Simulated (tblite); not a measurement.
**C$_{7}$H$_{12}$OSi: geometry relaxation (part 1 of 2)**

- system: C$_{7}$H$_{12}$OSi
- method: GFN2-xTB geometry optimisation, gas phase (tblite 0.8.0)

It belongs to a series of runs on one base structure; here: H2 added to a C-C multiple bond.

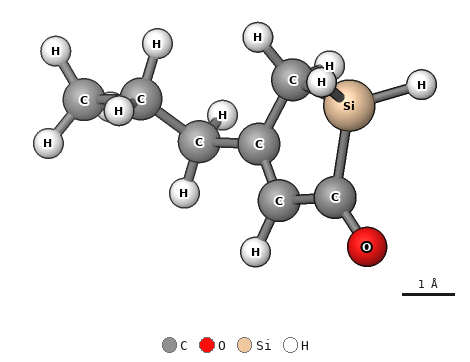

The starting structure (ball-and-stick view, seen at a tilt).

## Input
```
{"job": {"kind": "relax", "xc": "GFN2-xTB", "basis": "xTB"}, "charge": 0, "multiplicity": 1}
C      3.247300    -0.152600    -0.124700
C      1.766100    -0.462300     0.167300
C      0.931800     0.643900    -0.316300
C     -0.569000     0.425200    -0.070100
C     -1.268000     1.217200     0.657200
C     -2.663900     0.921700     0.834800
O     -3.522400     1.651800     1.350500
Si    -2.928000    -0.763800     0.161200
C     -1.231100    -0.751200    -0.634900
H      3.686500     0.409100     0.723200
H      3.274100     0.491400    -1.050600
H      3.831300    -1.042800    -0.341600
H      1.551300    -1.383200    -0.429500
H      1.628100    -0.763800     1.221900
H      1.021800     0.654700    -1.437000
H      1.255900     1.621900     0.029900
H     -0.826500     2.138700     1.128900
H     -3.046500    -1.807600     1.168300
H     -4.009400    -0.811200    -0.829900
H     -0.713500    -1.708000    -0.488800
H     -1.424700    -0.512100    -1.720300
```

The first line tells a small driver script what to run in tblite; the rest is the geometry in Å.

Run on 1 CPU thread, shared host.

Command:
```bash
OMP_NUM_THREADS=1 python <driver script> task.json out
```

## The program's output
```
step      E/eV     max force
  0    -730.26535    4.787
  1    -730.55859    3.576
  2    -730.73582    1.223
  3    -730.77424    1.348
  4    -730.81582    0.662
  5    -730.86803    0.306
  6    -730.87824    0.263
  7    -730.88918    0.172
  8    -730.89494    0.165
  9    -730.90086    0.171
 10    -730.90530    0.172
 11    -730.90899    0.165
 12    -730.91154    0.113
 13    -730.91351    0.109
 14    -730.91532    0.104
 15    -730.91745    0.156
 16    -730.92012    0.192
 17    -730.92315    0.175
 18    -730.92603    0.139
 19    -730.92846    0.110
 20    -730.93067    0.106
 21    -730.93340    0.149
 22    -730.93696    0.151
 23    -730.94052    0.137
 24    -730.94329    0.126
 25    -730.94582    0.112
 26    -730.94847    0.117
 27    -730.95116    0.138
 28    -730.95399    0.154
 29    -730.95695    0.149
 30    -730.96015    0.115
 31    -730.96318    0.120
 32    -730.96473    0.147
 33    -730.96638    0.137
 34    -730.96767    0.094
 35    -730.96919    0.064
 36    -730.97068    0.068
 37    -730.97190    0.063
 38    -730.97259    0.045
 39    -730.97297    0.036
 40    -730.97330    0.033
 41    -730.97354    0.035
 42    -730.97373    0.033
 43    -730.97390    0.027
 44    -730.97407    0.026
 45    -730.97424    0.029
 46    -730.97438    0.030
 47    -730.97451    0.025
 48    -730.97466    0.033
 49    -730.97484    0.034
 50    -730.97500    0.031
 51    -730.97512    0.021
 52    -730.97523    0.021
 53    -730.97537    0.025
 54    -730.97558    0.037
 55    -730.97586    0.049
 56    -730.97621    0.048
 57    -730.97657    0.045
 58    -730.97690    0.041
 59    -730.97720    0.039
 60    -730.97752    0.044
 61    -730.97795    0.055
 62    -730.97856    0.063
 63    -730.97935    0.067
 64    -730.98022    0.061
 65    -730.98107    0.060
 66    -730.98188    0.063
 67    -730.98260    0.067
 68    -730.98290    0.074
 69    -730.98348    0.045
 70    -730.98380    0.039
 71    -730.98429    0.044
 72    -730.98474    0.060
 73    -730.98539    0.071
 74    -730.98596    0.046
 75    -730.98635    0.052
 76    -730.98667    0.048
 77    -730.98693    0.044
 78    -730.98718    0.029
 79    -730.98731    0.028
 80    -730.98746    0.025
 81    -730.98761    0.028
 82    -730.98778    0.028
 83    -730.98793    0.029
 84    -730.98810    0.032
 85    -730.98833    0.036
 86    -730.98865    0.043
 87    -730.98905    0.053
 88    -730.98943    0.040
 89    -730.98968    0.038
 90    -730.98986    0.025
 91    -730.98998    0.025
 92    -730.99013    0.034
 93    -730.99024    0.022
 94    -730.99036    0.023
 95    -730.99046    0.025
 96    -730.99055    0.020
 97    -730.99061    0.017
 98    -730.99067    0.018
 99    -730.99073    0.017
100    -730.99081    0.021
101    -730.99094    0.025
102    -730.99108    0.019
103    -730.99117    0.015
104    -730.99122    0.016
105    -730.99126    0.016
106    -730.99132    0.014
107    -730.99138    0.017
108    -730.99143    0.014
109    -730.99147    0.013
110    -730.99150    0.013
111    -730.99154    0.015
112    -730.99158    0.014
113    -730.99161    0.016
114    -730.99164    0.011
115    -730.99167    0.011
116    -730.99172    0.017
117    -730.99177    0.020
118    -730.99183    0.022
119    -730.99189    0.018
120    -730.99194    0.016
121    -730.99200    0.015
122    -730.99206    0.022
123    -730.99213    0.024
124    -730.99220    0.025
125    -730.99228    0.025
126    -730.99237    0.030
127    -730.99249    0.026
128    -730.99262    0.027
129    -730.99275    0.025
130    -730.99284    0.027
131    -730.99292    0.023
132    -730.99300    0.024
133    -730.99310    0.022
134    -730.99316    0.024
135    -730.99325    0.024
136    -730.99335    0.026
137    -730.99347    0.026
138    -730.99356    0.020
139    -730.99362    0.015
140    -730.99368    0.019
141    -730.99375    0.021
142    -730.99382    0.017
143    -730.99387    0.012
144    -730.99390    0.010
```

## Trajectory as extended XYZ (Å, eV, eV/Å), 10 of the 145 frames kept, from step=0 to step=144
```
21
Properties=species:S:1:pos:R:3:forces:R:3 step=0 energy=-730.26535
C     3.2473   -0.1526   -0.1247   -0.0740   1.0350  -0.2850
C     1.7661   -0.4623    0.1673    1.5370  -2.3480  -0.0010
C     0.9318    0.6439   -0.3163   -2.0880   0.6730  -1.6070
C    -0.5690    0.4252   -0.0701    3.5300  -1.4710  -1.1110
C    -1.2680    1.2172    0.6572   -0.8150   3.9300   2.6080
C    -2.6639    0.9217    0.8348   -1.5840   1.9780   1.4810
O    -3.5224    1.6518    1.3505    1.1660  -0.5620  -0.5180
Si   -2.9280   -0.7638    0.1612   -1.2830  -1.7130  -0.5630
C    -1.2311   -0.7512   -0.6349   -0.5310  -0.6430  -1.5170
H     3.6865    0.4091    0.7232   -0.0880  -0.3230  -0.6440
H     3.2741    0.4914   -1.0506    0.2090  -0.5790   0.9720
H     3.8313   -1.0428   -0.3416   -0.0240   0.0390   0.2670
H     1.5513   -1.3832   -0.4295   -0.1570   0.4990   0.3850
H     1.6281   -0.7638    1.2219   -0.0380   0.4970  -0.3360
H     1.0218    0.6547   -1.4370    0.0590   0.1450   0.6640
H     1.2559    1.6219    0.0299   -0.0690  -0.0080   0.3080
H    -0.8265    2.1387    1.1289   -0.5830  -0.8570  -0.5140
H    -3.0465   -1.8076    1.1683   -0.0350  -0.0550   0.1190
H    -4.0094   -0.8112   -0.8299    0.0360  -0.0500   0.1020
H    -0.7135   -1.7080   -0.4888    0.1890   0.5260  -0.5060
H    -1.4247   -0.5121   -1.7203    0.6430  -0.7110   0.6970
21
Properties=species:S:1:pos:R:3:forces:R:3 step=16 energy=-730.92012
C     3.2702   -0.1548   -0.1367    0.0580   0.0070  -0.0150
C     1.8017   -0.5044    0.1023    0.0660   0.0280   0.0030
C     0.8901    0.6348   -0.3699    0.0130   0.0020   0.0310
C    -0.5531    0.4218   -0.0489   -0.0820   0.0390  -0.1690
C    -1.2785    1.2703    0.6914    0.0350  -0.0100   0.0760
C    -2.6933    0.9580    0.8900    0.0330   0.0180   0.0020
O    -3.4902    1.7018    1.4263   -0.0250  -0.0610   0.0150
Si   -2.9891   -0.7914    0.1338   -0.0570   0.0170   0.0020
C    -1.2565   -0.7479   -0.6717   -0.0980  -0.0510   0.0520
H     3.6670    0.4289    0.6921   -0.0110   0.0080  -0.0720
H     3.3828    0.4308   -1.0481   -0.0090  -0.0520   0.0090
H     3.8741   -1.0540   -0.2447   -0.0230   0.0240   0.0960
H     1.5568   -1.4279   -0.4239   -0.0340   0.0400  -0.0600
H     1.6367   -0.6751    1.1671   -0.0230  -0.0450   0.0200
H     0.9901    0.7343   -1.4555    0.0230  -0.0030   0.0040
H     1.2262    1.5654    0.0889    0.0380   0.0480   0.0080
H    -0.8689    2.1642    1.1389   -0.0010   0.0000  -0.0170
H    -3.0892   -1.8223    1.1684    0.0120   0.0190  -0.0210
H    -4.0933   -0.8668   -0.8206    0.0350   0.0120   0.0100
H    -0.6731   -1.6555   -0.5275    0.0020  -0.0390  -0.0170
H    -1.3194   -0.5933   -1.7521    0.0490  -0.0010   0.0430
21
Properties=species:S:1:pos:R:3:forces:R:3 step=32 energy=-730.96473
C     3.2666   -0.1653   -0.1240   -0.0520   0.0340   0.0270
C     1.7900   -0.4889    0.0478   -0.0200  -0.0250  -0.0220
C     0.8904    0.6757   -0.3784   -0.0670   0.0140  -0.0260
C    -0.5565    0.4363   -0.0796   -0.0510   0.0450   0.0570
C    -1.2737    1.2682    0.6886   -0.0450   0.0210   0.0520
C    -2.6750    0.9346    0.9351    0.0440  -0.0470  -0.0180
O    -3.4445    1.6296    1.5673   -0.0630   0.0100   0.0140
Si   -2.9978   -0.7803    0.1190    0.0440   0.0210  -0.0350
C    -1.2533   -0.7584   -0.6677    0.0450   0.0380   0.0500
H     3.5721    0.6275    0.5492    0.0240   0.0920   0.0840
H     3.4702    0.1555   -1.1392    0.0170   0.0320  -0.1420
H     3.8679   -1.0440    0.0813    0.0700  -0.0680   0.0540
H     1.5594   -1.3592   -0.5635   -0.0630  -0.1130  -0.0470
H     1.5844   -0.7458    1.0875    0.0060   0.0200   0.0640
H     1.0085    0.8243   -1.4546    0.0150   0.0240  -0.0670
H     1.2011    1.5939    0.1244    0.0870  -0.0340   0.0040
H    -0.8748    2.1659    1.1400    0.0480  -0.0360  -0.0500
H    -3.1161   -1.8265    1.1354   -0.0170  -0.0090  -0.0370
H    -4.0867   -0.8052   -0.8534    0.0130   0.0000   0.0090
H    -0.6760   -1.6585   -0.4602    0.0050  -0.0390   0.0170
H    -1.2651   -0.6625   -1.7553   -0.0410   0.0200   0.0090
21
Properties=species:S:1:pos:R:3:forces:R:3 step=48 energy=-730.97466
C     3.2561   -0.1619   -0.1263    0.0310   0.0120  -0.0010
C     1.7801   -0.5018    0.0307    0.0220   0.0050  -0.0070
C     0.8903    0.6746   -0.3900   -0.0170  -0.0050   0.0010
C    -0.5532    0.4462   -0.0696   -0.0150  -0.0100   0.0160
C    -1.2695    1.2723    0.7052   -0.0110   0.0050   0.0060
C    -2.6678    0.9253    0.9568    0.0060   0.0160  -0.0020
O    -3.4460    1.6122    1.5884    0.0050  -0.0170   0.0020
Si   -2.9911   -0.7799    0.1183    0.0000   0.0310   0.0040
C    -1.2436   -0.7539   -0.6508    0.0050  -0.0070  -0.0030
H     3.5214    0.6840    0.5037    0.0120   0.0040   0.0010
H     3.4856    0.0958   -1.1586   -0.0210  -0.0060   0.0090
H     3.8749   -1.0095    0.1597   -0.0090   0.0070   0.0040
H     1.5492   -1.3754   -0.5809   -0.0020  -0.0130   0.0080
H     1.5717   -0.7523    1.0736    0.0060   0.0030  -0.0050
H     0.9990    0.8286   -1.4679    0.0000  -0.0040  -0.0060
H     1.2346    1.5795    0.1157   -0.0060   0.0010  -0.0140
H    -0.8644    2.1745    1.1405    0.0000  -0.0200   0.0020
H    -3.1434   -1.8543    1.0983   -0.0050  -0.0020  -0.0070
H    -4.0661   -0.7734   -0.8688   -0.0060   0.0080  -0.0050
H    -0.6681   -1.6547   -0.4403    0.0110  -0.0090   0.0080
H    -1.2587   -0.6589   -1.7381   -0.0050   0.0010  -0.0110
21
Properties=species:S:1:pos:R:3:forces:R:3 step=64 energy=-730.98022
C     3.2721   -0.1231   -0.1311   -0.0390  -0.0300  -0.0030
C     1.8035   -0.4869    0.0529   -0.0290  -0.0120   0.0030
C     0.8775    0.6451   -0.4181    0.0320  -0.0080   0.0010
C    -0.5573    0.4175   -0.0560    0.0480   0.0020  -0.0190
C    -1.2512    1.2355    0.7479    0.0260  -0.0480  -0.0160
C    -2.6525    0.9025    0.9982   -0.0190   0.0240  -0.0200
O    -3.4153    1.5769    1.6608   -0.0010   0.0080   0.0380
Si   -3.0269   -0.7482    0.0783    0.0110  -0.0090  -0.0060
C    -1.2604   -0.7719   -0.6466    0.0200   0.0260   0.0120
H     3.5221    0.7683    0.4404   -0.0010  -0.0030  -0.0360
H     3.4930    0.0579   -1.1805   -0.0100   0.0600  -0.0080
H     3.9074   -0.9369    0.2089    0.0070  -0.0150   0.0310
H     1.5899   -1.3960   -0.5126   -0.0140  -0.0030   0.0220
H     1.6097   -0.6922    1.1086   -0.0040   0.0180  -0.0110
H     0.9546    0.7295   -1.5074    0.0320   0.0230   0.0400
H     1.2221    1.5825    0.0249   -0.0310   0.0030  -0.0310
H    -0.8278    2.1210    1.2005   -0.0110  -0.0290  -0.0140
H    -3.2484   -1.8605    1.0011   -0.0280   0.0030  -0.0120
H    -4.0746   -0.6331   -0.9342    0.0210  -0.0060   0.0210
H    -0.7083   -1.6804   -0.4005   -0.0150   0.0200  -0.0250
H    -1.2382   -0.6904   -1.7359    0.0040  -0.0220   0.0330
```

Timing: the GFN2-xTB geometry optimisation behind this (21 atoms in its input) took 4.9 s of wall time on one thread of Intel Xeon at 2.5 GHz, with a peak memory of 0.18 GiB. The machine was shared with other jobs.
